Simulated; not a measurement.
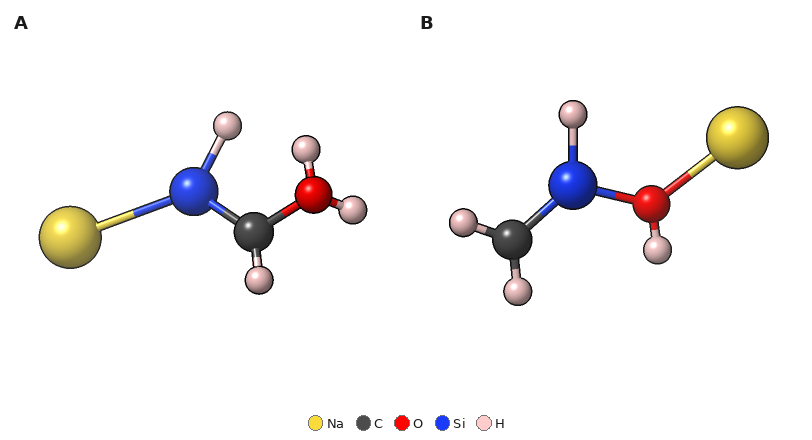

2 stationary structures of one formula. Charge +1, singlet. Geometries: PBE0-D4/def2-TZVP. Electronic energies: B3LYP-D4/def2-TZVPP, without zero-point energy. No frequency run is at hand to confirm each as a minimum. Each is one conformer, not always the lowest.

**Which is lowest in energy, and by how much?**

B is lowest (Cs); A lies 74.8 kcal/mol above it (C1).

Timing: of two timed runs behind this (B3LYP-D4/def2-TZVPP), the shorter took 2.6 s of wall time and the longer 2.7 s, on 2 threads of Intel Xeon Platinum 8488C. Shared hosts; development build.
